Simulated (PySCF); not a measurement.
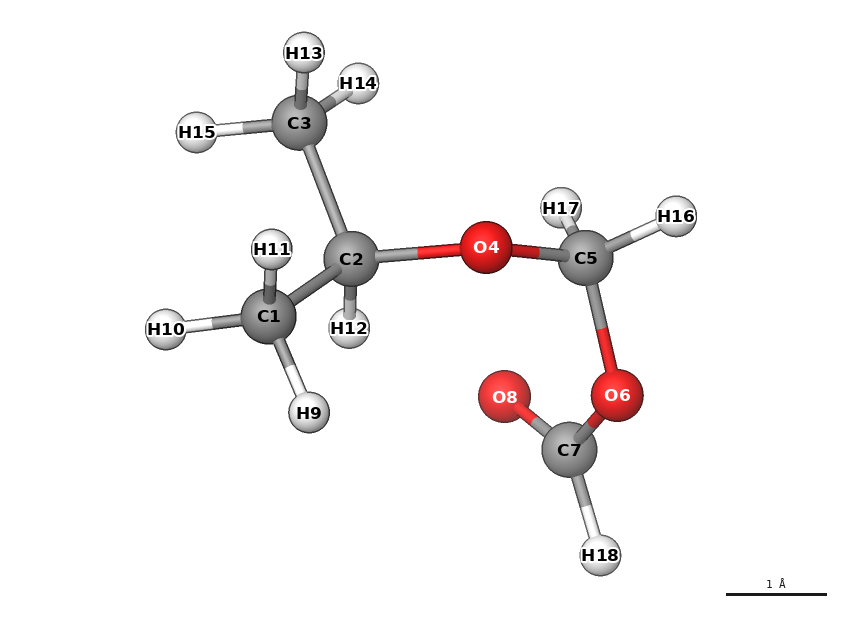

Geometry: an image of a reaction path computed with GFN2-xTB, not a minimum.

**Describe the coordination of atom 5.**

C5 has 4 neighbours (O4 at 1.37, O6 at 1.44, H16 at 1.09, H17 at 1.10 Å); the arrangement is tetrahedral.

**Describe the coordination of atom 6.**

O6 has 2 neighbours (C5 at 1.44, C7 at 1.32 Å); the arrangement is bent.

**How are the neighbours of atom 2 arranged?**

C2 has 4 neighbours (C1 at 1.52, C3 at 1.53, O4 at 1.44, H12 at 1.10 Å); the arrangement is tetrahedral.

**What is the geometry at C1?**

C1 has 4 neighbours (C2 at 1.52, H9 at 1.09, H10 at 1.09, H11 at 1.09 Å); the arrangement is tetrahedral.

**What is the dihedral angle C3–C2–O4–C5?**

87° in size, that is about perpendicular.

The PBE0/pcSseg-1 NMR shielding run behind this (18 atoms in its input) took 21 s of wall time on one thread of Arm Neoverse V2, with a peak memory of 0.89 GiB. The host was shared, so the time is rough.
